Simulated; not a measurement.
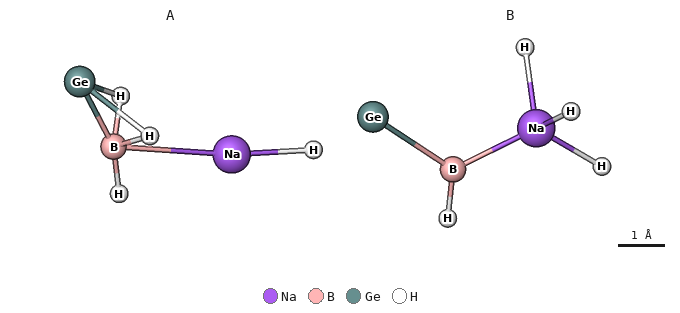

Two geometries of NaBGeH₄, drawn at one scale. One is the start of a relaxation, the other its converged end. A ball-and-stick model, seen from a free direction.

Level of theory: RKS PBE-D4/def2-SVP. Set-up: force threshold 0.03 eV/Å; at most 250 steps.

Q: Which geometry has the lower energy?

A: Structure A is the relaxed one. The energy falls by 9.687 eV in 22 accepted moves (24 points after the start). Largest force component: 4.8 eV/Å at the start, 0.016 eV/Å at the end. The line search rejected the trial steps at points 18, 22 of the run, counted from 0. The forces were under the threshold at step 21 (counted from 0), but the run went on from there. The largest moves after the best rigid fit, 1.90 Å, are those of H atoms. Largest moves by element: H 1.90 Å, Ge 1.29 Å, Na 1.15 Å, B 0.57 Å. Near-neighbour distances that change, for instance: Ge–H 4.381 → 1.960 Å, B–H 3.286 → 1.298 Å, H–Na 1.970 → 2.809 Å, B–Na 2.063 → 2.844 Å. Bonds break, among them: H–Na (1.97 → 2.81 Å). Among the angles between lasting bonds that change: B–Na–H 121.8° → 172.7°, Na–B–H 115.5° → 69.9°, Ge–B–H 125.3° → 162.1°.

Time and hardware: the run behind this (7 atoms in its input) took 45 s of wall time on 2 threads of Arm Neoverse V2. Launch command: `dft run in.yaml --threads 2 --pin off --events-out ev --progress --plain --max-ram 4352MiB`. The host was shared, and the program was a development build.
